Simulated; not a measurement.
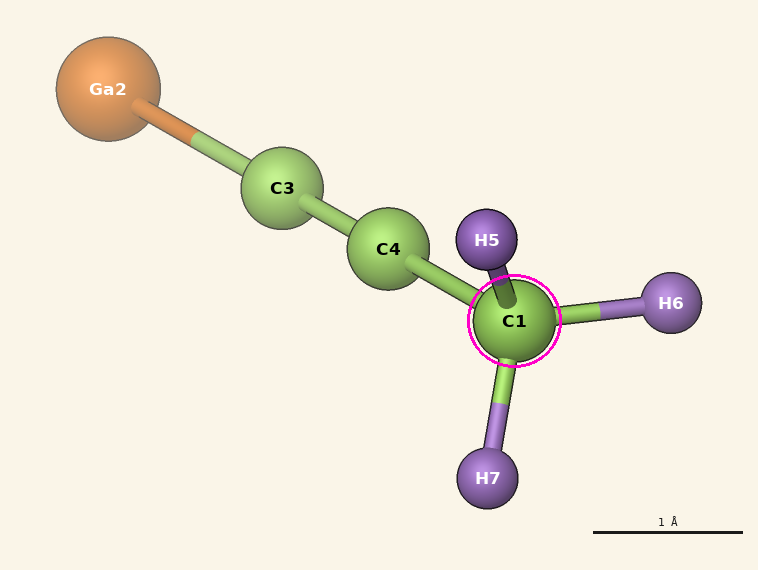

Orthographic view. Distant atoms are faded towards the background colour. The computed structure is the end point of a PBE0-D4/def2-TZVP optimisation. No frequency run is at hand to confirm it as a minimum.

Which atoms are bonded to the circled atom?

The circled atom is C1; it is bonded to C4, H5, H6, H7.

Of C3 and C4, which is nearer the viewer?

C4; the bond to C3 points away from the viewer, so it looks shorter than its 1.22 Å.

Which atom is nearest the viewer?

H5, 1.7 Å in front of the mean position.

What is the shortest path along bonds from the circled atom to Ga2?

C1–C4–C3–Ga2, 3 bonds; through space the two are 4.66 Å apart.

Timing: a run of the PBE0-D4/def2-TZVP calculation behind this took 47 s of wall time on 2 threads of Intel Xeon Platinum 8259CL. Shared host; development build.
